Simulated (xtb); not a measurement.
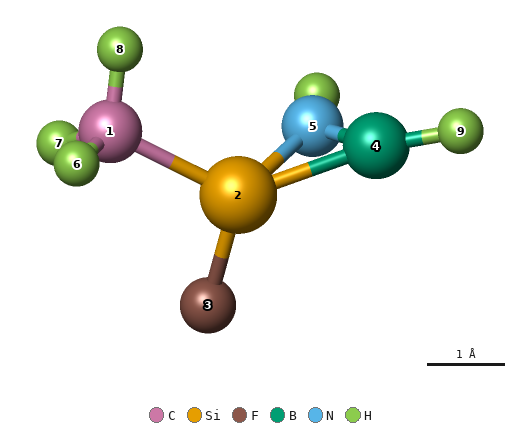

Fig. 1: The structure (ball-and-stick view, seen at a tilt; atoms are numbered from 1 in the order of the input).

Calculation of the molecule and its ions, with input and output: CH₅BFNSi

CH₅BFNSi, computed with GFN2-xTB, GBSA solvent ether (xtb 6.7.1).

Log
```
* xtb version 6.7.1
$$$$$$$$$$$$$$$$$$$$$$$$$$$$$$$$$$$$$$$$$$$$$$$$$$$$$$$$$$$$$$$$$$$$$$$$
 CONSTRAINTS & SCANS: DEBUG SECTION
$$$$$$$$$$$$$$$$$$$$$$$$$$$$$$$$$$$$$$$$$$$$$$$$$$$$$$$$$$$$$$$$$$$$$$$$
   ID    Z sym.   atoms
    1    6 C      1
    2   14 Si     2
    3    9 F      3
    4    5 B      4
    5    7 N      5
    6    1 H      6-10
$$$$$$$$$$$$$$$$$$$$$$$$$$$$$$$$$$$$$$$$$$$$$$$$$$$$$$$$$$$$$$$$$$$$$$$$

           -------------------------------------------------
          |                Calculation Setup                |
           -------------------------------------------------

          program call               : xtb geo.gen --etemp 500 -I xcontrol -v --chrg 0 -u 0 --gfn 2 --gbsa ether --vipea -P 1
          coordinate file            : geo.gen
          xtbhome directory          : .
          path for xtb               : [file]
          xcontrol input file        : xcontrol
          omp threads                :                     1

           -------------------------------------------------
          |                 G F N 2 - x T B                 |
           -------------------------------------------------

      * Hamiltonian:
        H0-scaling (s, p, d)           1.850000    2.230000    2.230000
        zeta-weighting                 0.500000
      * Dispersion:
        s8                             2.700000
        a1                             0.520000
        a2                             5.000000
        s9                             5.000000
      * Repulsion:
        kExp                           1.500000    1.000000
        rExp                           1.000000
      * Coulomb:
        alpha                          2.000000
        third order                    shell-resolved
        anisotropic                    true
        a3                             3.000000
        a5                             4.000000
        cn-shift                       1.200000
        cn-exp                         4.000000
        max-rad                        5.000000

      * Solvation model:               GBSA
        Solvent                        ether
        Parameter file                 internal GFN2-xTB/GBSA
        Dielectric constant                4.3300E+00
        Reference state                gsolv [1 M gas/solution]
        Free energy shift                  3.7347E-03 Eh       2.3435E+00 kcal/mol
        Temperature                        2.9815E+02 K
        Density                            7.1300E-01 kg/L
        Solvent mass                       7.4120E+01 g/mol
        Interaction kernel             Still
        Born radius scaling (c1)           1.4462E+00
        Born radii integrator          GBOBC
        Born offset                        1.3707E-03 a0       2.5902E-03 AA
        H-bond correction              true
        Ion screening                  false
        Surface tension                    1.0000E-05 Eh       1.5569E+01 dyn/cm
        Grid points                               230 per atom

          ...................................................
          :                      SETUP                      :
          :.................................................:
          :  # basis functions                  31          :
          :  # atomic orbitals                  30          :
          :  # shells                           16          :
          :  # electrons                        28          :
          :  max. iterations                    50          :
          :  Hamiltonian                  GFN2-xTB          :
          :  restarted?                      false          :
          :  GBSA solvation                   true          :
          :  PC potential                    false          :
          :  electronic temp.          500.0000000     K    :
          :  accuracy                    1.0000000          :
          :  -> integral cutoff          0.2500000E+02      :
          :  -> integral neglect         0.1000000E-07      :
          :  -> SCF convergence          0.1000000E-05 Eh   :
          :  -> wf. convergence          0.1000000E-03 e    :
          :  Broyden damping             0.4000000          :
          :  net charge                          0          :
          :  unpaired electrons                  0          :
          ...................................................

 iter      E             dE          RMSdq      gap      omega  full diag
   1    -15.4333157 -0.154333E+02  0.880E+00    3.98       0.0  T
   2    -15.4746004 -0.412846E-01  0.574E+00    3.35       1.0  T
   3    -15.4351530  0.394474E-01  0.333E+00    4.06       1.0  T
   4    -15.4941013 -0.589483E-01  0.166E+00    3.66       1.0  T
   5    -15.5062352 -0.121340E-01  0.832E-01    3.88       1.0  T
   6    -15.5060238  0.211465E-03  0.463E-01    3.89       1.0  T
   7    -15.5065678 -0.544057E-03  0.159E-01    3.89       1.0  T
   8    -15.5065492  0.186201E-04  0.108E-01    3.89       1.0  T
   9    -15.5065988 -0.495839E-04  0.232E-02    3.89       1.4  T
  10    -15.5065992 -0.435350E-06  0.673E-03    3.89       4.7  T
  11    -15.5065990  0.188022E-06  0.650E-03    3.89       4.9  T
  12    -15.5065992 -0.210058E-06  0.191E-03    3.89      16.5  T
  13    -15.5065992  0.179677E-08  0.905E-04    3.89      34.9  T
  14    -15.5065992 -0.138624E-08  0.613E-04    3.89      51.6  T

   *** convergence criteria satisfied after 14 iterations ***

         #    Occupation            Energy/Eh            Energy/eV
      -------------------------------------------------------------
         1        2.0000           -0.8329391             -22.6654
       ...           ...                  ...                  ...
         8        2.0000           -0.4789433             -13.0327
         9        2.0000           -0.4679345             -12.7331
        10        2.0000           -0.4650537             -12.6548
        11        2.0000           -0.4518418             -12.2952
        12        2.0000           -0.4189438             -11.4000
        13        2.0000           -0.4051381             -11.0244
        14        2.0000           -0.3525862              -9.5944 (HOMO)
        15                         -0.2096634              -5.7052 (LUMO)
        16                         -0.1952892              -5.3141
        17                         -0.1175574              -3.1989
        18                         -0.0852186              -2.3189
        19                         -0.0425813              -1.1587
       ...                                ...                  ...
        30                          0.9617361              26.1702
      -------------------------------------------------------------
                  HL-Gap            0.1429228 Eh            3.8891 eV
             Fermi-level           -0.2811248 Eh           -7.6498 eV

 SCC (total)                   0 d,  0 h,  0 min,  0.007 sec
 SCC setup                      ...        0 min,  0.000 sec (  3.901%)
 Dispersion                     ...        0 min,  0.000 sec (  0.654%)
 classical contributions        ...        0 min,  0.000 sec (  0.140%)
 integral evaluation            ...        0 min,  0.001 sec ( 12.917%)
 iterations                     ...        0 min,  0.004 sec ( 53.949%)
 molecular gradient             ...        0 min,  0.002 sec ( 27.228%)
 printout                       ...        0 min,  0.000 sec (  0.985%)

         :::::::::::::::::::::::::::::::::::::::::::::::::::::
         ::                     SUMMARY                     ::
         :::::::::::::::::::::::::::::::::::::::::::::::::::::
         :: total energy             -15.351067598958 Eh    ::
         :: w/o Gsasa/hb/shift       -15.346214745291 Eh    ::
         :: gradient norm              0.052275785665 Eh/a0 ::
         :: HOMO-LUMO gap              3.889127951991 eV    ::
         ::.................................................::
         :: HOMO orbital eigv.        -9.594358614856 eV    ::
         :: LUMO orbital eigv.        -5.705230662864 eV    ::
         ::.................................................::
         :: SCC energy               -15.506594688946 Eh    ::
         :: -> isotropic ES            0.058140812256 Eh    ::
         :: -> anisotropic ES          0.001513859178 Eh    ::
         :: -> anisotropic XC          0.001776098661 Eh    ::
         :: -> dispersion             -0.004997809022 Eh    ::
         :: -> Gsolv                  -0.006843337368 Eh    ::
         ::    -> Gelec               -0.001990483702 Eh    ::
         ::    -> Gsasa               -0.007304332474 Eh    ::
         ::    -> Ghb                 -0.001283202955 Eh    ::
         ::    -> Gshift               0.003734681763 Eh    ::
         :: repulsion energy           0.155527089988 Eh    ::
         :: add. restraining           0.000000000000 Eh    ::
         :: total charge              -0.000000000000 e     ::
         ::.................................................::
         :: atomisation energy         2.235001829274 Eh    ::
         :::::::::::::::::::::::::::::::::::::::::::::::::::::

           -------------------------------------------------
          |        vertical delta SCC IP calculation        |
           -------------------------------------------------

 iter      E             dE          RMSdq      gap      omega  full diag
   1    -15.0616383 -0.150616E+02  0.454E+00    3.89       0.0  T
   2    -15.0890289 -0.273905E-01  0.383E+00    3.73       1.0  T
   3    -15.0912732 -0.224437E-02  0.199E+00    3.65       1.0  T
   4    -15.0949393 -0.366606E-02  0.140E+00    3.59       1.0  T
   5    -15.0982043 -0.326501E-02  0.963E-01    3.65       1.0  T
   6    -15.0965244  0.167985E-02  0.586E-01    3.53       1.0  T
   7    -15.0989417 -0.241721E-02  0.234E-01    3.60       1.0  T
   8    -15.0989807 -0.390530E-04  0.940E-02    3.60       1.0  T
   9    -15.0990008 -0.200891E-04  0.573E-02    3.60       1.0  T
  10    -15.0990037 -0.291224E-05  0.204E-02    3.60       1.5  T
  11    -15.0990047 -0.987304E-06  0.804E-03    3.60       3.9  T
  12    -15.0990048 -0.117461E-06  0.162E-03    3.60      19.5  T
  13    -15.0990048 -0.807276E-09  0.607E-04    3.60      52.1  T
  14    -15.0990048 -0.511010E-09  0.198E-04    3.60     160.0  T
     SCC iter.                  ...        0 min,  0.004 sec
     gradient                   ...        0 min,  0.002 sec
------------------------------------------------------------------------
empirical IP shift (eV):    4.8455
delta SCC IP (eV):    6.2457
------------------------------------------------------------------------
           -------------------------------------------------
          |        vertical delta SCC EA calculation        |
           -------------------------------------------------

 iter      E             dE          RMSdq      gap      omega  full diag
   1    -15.4710218 -0.154710E+02  0.672E+00    0.73       0.0  T
   2    -15.5310165 -0.599947E-01  0.933E+00    0.33       1.0  T
   3    -15.6342434 -0.103227E+00  0.585E+00    0.24       1.0  T
   4    -15.6103358  0.239076E-01  0.658E+00    0.35       1.0  T
   5    -15.6110924 -0.756619E-03  0.530E+00    0.39       1.0  T
   6    -15.6398889 -0.287964E-01  0.353E+00    0.33       1.0  T
   7    -15.6521673 -0.122784E-01  0.948E-01    0.24       1.0  T
   8    -15.6518554  0.311859E-03  0.115E+00    0.25       1.0  T
   9    -15.6521145 -0.259141E-03  0.870E-01    0.24       1.0  T
  10    -15.6531282 -0.101368E-02  0.155E-01    0.20       1.0  T
  11    -15.6531689 -0.406904E-04  0.845E-02    0.21       1.0  T
  12    -15.6531682  0.751483E-06  0.523E-02    0.21       1.0  T
  13    -15.6531724 -0.424447E-05  0.921E-03    0.20       3.4  T
  14    -15.6531725 -0.111818E-06  0.183E-03    0.20      17.2  T
  15    -15.6531725 -0.120040E-08  0.992E-04    0.20      31.9  T
  16    -15.6531725  0.315881E-09  0.555E-04    0.20      57.0  T
     SCC iter.                  ...        0 min,  0.004 sec
     gradient                   ...        0 min,  0.002 sec
------------------------------------------------------------------------
empirical EA shift (eV):    4.8455
delta SCC EA (eV):   -0.8570
------------------------------------------------------------------------
           -------------------------------------------------
          |                Property Printout                |
           -------------------------------------------------

    * Orbital Energies and Occupations

         #    Occupation            Energy/Eh            Energy/eV
      -------------------------------------------------------------
         1        2.0000           -0.7231073             -19.6767
       ...           ...                  ...                  ...
         3        2.0000           -0.5016217             -13.6498
         4        2.0000           -0.4730344             -12.8719
         5        2.0000           -0.4157146             -11.3122
         6        2.0000           -0.4114092             -11.1950
         7        2.0000           -0.4094464             -11.1416
         8        2.0000           -0.4030264             -10.9669
         9        2.0000           -0.4017188             -10.9313
        10        2.0000           -0.3839517             -10.4479
        11        2.0000           -0.3526502              -9.5961
        12        2.0000           -0.3047523              -8.2927
        13        2.0000           -0.2960083              -8.0548
        14        2.0000           -0.2394945              -6.5170
        15        0.9148           -0.0893639              -2.4317 (HOMO)
        16        0.0852           -0.0818474              -2.2272 (LUMO)
        17                          0.0023802               0.0648
        18                          0.0298748               0.8129
        19                          0.0786853               2.1411
        20                          0.1414242               3.8483
        21                          0.2054785               5.5914
        22                          0.2410247               6.5586
        23                          0.2646717               7.2021
        24                          0.2893066               7.8724
        25                          0.3434386               9.3454
        26                          0.4214624              11.4686
       ...                                ...                  ...
        30                          1.0798721              29.3848
      -------------------------------------------------------------
                  HL-Gap            0.0075164 Eh            0.2045 eV
             Fermi-level           -0.1250174 Eh           -3.4019 eV

     #   Z          covCN         q      C6AA      α(0)
     1   6          3.650    -0.167    24.118     7.054
     2  14          3.338     0.298   119.997    21.947
     3   9          0.704    -0.412    13.683     4.368
     4   5          2.729     0.134    19.352     7.369
     5   7          2.516    -0.502    33.426     8.586
     6   1          0.928    -0.038     3.805     3.050
     7   1          0.923    -0.066     4.514     3.323
     8   1          0.925    -0.069     4.586     3.349
     9   1          0.944    -0.236    13.960     5.841
    10   1          0.861     0.058     2.242     2.345

 Mol. C6AA /au·bohr⁶  :       1657.513240
 Mol. C8AA /au·bohr⁸  :      51166.932285
 Mol. α(0) /au        :         67.232839

Wiberg/Mayer (AO) data.
largest (>0.10) Wiberg bond orders for each atom

 ---------------------------------------------------------------------------
     #   Z sym  total        # sym  WBO       # sym  WBO       # sym  WBO
 ---------------------------------------------------------------------------
     1   6      3.907 --     6      1.013     8      1.011     7      0.995
                             2      0.766
     2  14      3.326 --     4      0.911     3      0.880     5      0.775
                             1      0.766
     3   9      0.976 --     2      0.880
     4   5      3.353 --     5      1.407     9      0.928     2      0.911
     5   7      3.205 --     4      1.407    10      0.954     2      0.775
     6   1      0.999 --     1      1.013
     7   1      0.995 --     1      0.995
     8   1      0.995 --     1      1.011
     9   1      0.943 --     4      0.928
    10   1      0.993 --     5      0.954
 ---------------------------------------------------------------------------

Topologies differ in total number of bonds
Writing topology from bond orders to xtbtopo.mol

molecular dipole:
                 x           y           z       tot (Debye)
 q only:       -1.029      -0.338      -0.142
   full:       -0.956       0.009      -1.571       4.676
molecular quadrupole (traceless):
                xx          xy          yy          xz          yz          zz
 q only:        0.965       0.939      -6.164      -2.634      -5.078       5.199
  q+dip:        0.492       1.433      -2.328      -3.994      -3.802       1.836
   full:        1.468       1.500      -2.129      -2.321      -3.587       0.660

           -------------------------------------------------
          | TOTAL ENERGY              -15.497640884316 Eh   |
          | GRADIENT NORM               0.105339078660 Eh/α |
          | HOMO-LUMO GAP               0.204532050674 eV   |
           -------------------------------------------------

------------------------------------------------------------------------
 unit  open   action     filename
   10 false : read       xcontrol
   10 false : read       geo.gen
   10 false : read       xcontrol
   10 false : read       [file]
   10 false : written    charges
   10 false : written    wbo
   10 false : written    xtbtopo.mol
   10 false : written    xtbrestart

------------------------------------------------------------------------
------------------------------------------------------------------------
 total:
 *  cpu-time:     0 d,  0 h,  0 min,  0.031 sec
 * ratio c/w:     1.000 speedup
 SCF:
 *  cpu-time:     0 d,  0 h,  0 min,  0.021 sec
 * ratio c/w:     0.999 speedup
```

Standard error
```
normal termination of xtb
```

This output came from the following input.

Input (geo.gen)
```
10 C
 C Si F B N H
   1  1     -0.63663400     -1.43209900     -0.56940100
   2  2      0.30624500     -0.22720900      0.55751100
   3  3      1.80922600     -0.86327300      0.65227000
   4  4      0.03509100      1.60368000      1.08962700
   5  5      0.47575000      1.42355900     -0.19906600
   6  6     -0.89054300     -2.30203200     -0.02763300
   7  6      0.00181100     -1.71317700     -1.42052200
   8  6     -1.54762900     -0.97180700     -0.94939500
   9  6     -0.22641900      2.49168000      1.77743300
  10  6      0.75154400      1.97885200     -0.96474700
```

File xcontrol
```
$scc
   maxiterations=50
   guess=goedecker
$end
```

Launched with:
```bash
xtb geo.gen --etemp 500 -I xcontrol -v --chrg 0 -u 0 --gfn 2 --gbsa ether --vipea -P 1 > out.txt
```

Results in brief

- outcome: converged
- electrons treated: 28
- total energy: −15.351068 hartree
- dispersion energy: −0.004998 hartree
- solvation energy: −0.006843 hartree
- basis functions: 31
- hardware: 1 thread of Arm Neoverse N1, 16 GiB of memory available, shared host
- peak memory: 0.076 GiB

Settings chosen away from the usual ones: method = gfn2-xtb; task = vipea; x = {"max_iter": 50, "guess": "goedecker", "etemp": 500}; geo = {"prev": 1, "rattle": 0.01}; partner = rattled; sm = GBSA; solvent = ether.
